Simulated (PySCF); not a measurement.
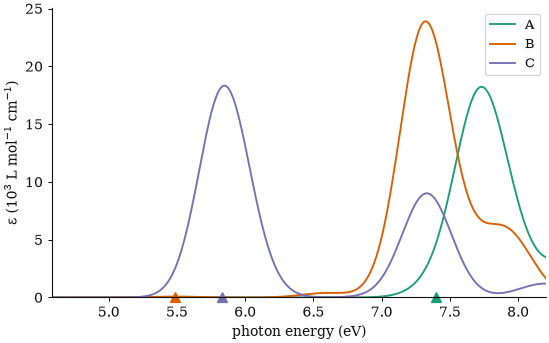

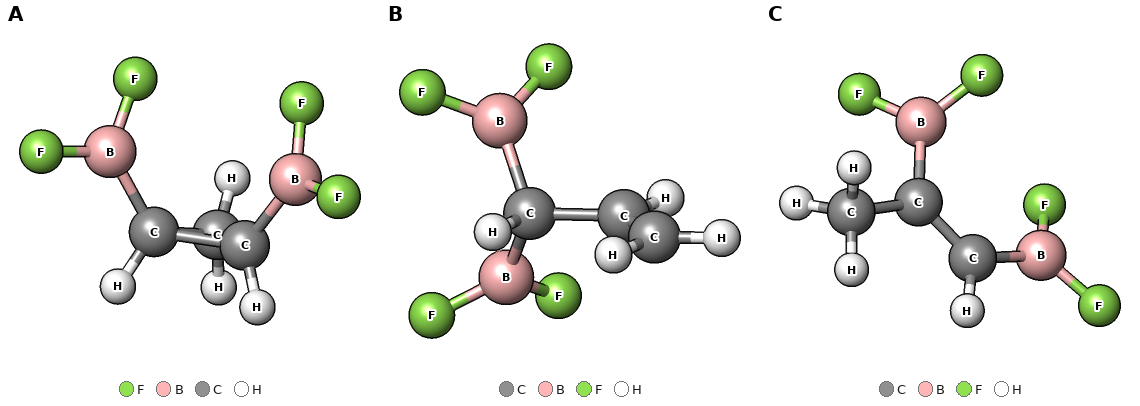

Related molecules: A is C₃H₄B₂F₄, SMILES FB(F)[C@H]1C[C@H]1B(F)F; B is C₃H₄B₂F₄, SMILES C=CC(B(F)F)B(F)F; C is C₃H₄B₂F₄, SMILES C/C(=C/B(F)F)B(F)F. Vertical TDDFT absorption, B3LYP/def2-SVPD in PySCF, at a GFN2-xTB geometry (no frequency check); Gaussians of 1/e half-width 0.25 eV, triangles mark S1, and the range ends where the computed states of one molecule run out.

How does the lowest singlet move?

A: 7.40 eV (f = 0.015, mainly HOMO → LUMO (94 %)); B: 5.48 eV (f = 0.001, mainly HOMO → LUMO (99 %)); C: 5.83 eV (f = 0.256, mainly HOMO → LUMO (84 %)). From A to B it shifts 1.92 eV to the red. From A to C it shifts 1.57 eV to the red, but one of these states is bright and the other nearly dark, so it isn't one band that moves.

And the brightest state of each within the range drawn?

A: S3 at 7.72 eV, f = 0.23; B: S3 at 7.29 eV, f = 0.25; C: S1 at 5.83 eV, f = 0.26.

Limits of at least one run: core orbitals are frozen in the response; one conformer of a flexible molecule; states above the negative HOMO energy depend on the basis; the tight-binding geometry is rougher than a DFT one and adds to the error.

Timing: 3 timed runs behind this (TDDFT B3LYP/def2-SVPD; inputs of 13 atoms) took 1.9 to 2.3 min of wall time each, on one thread of Intel Xeon at 2.5 GHz. The hosts were shared with other jobs, which can slow a run.
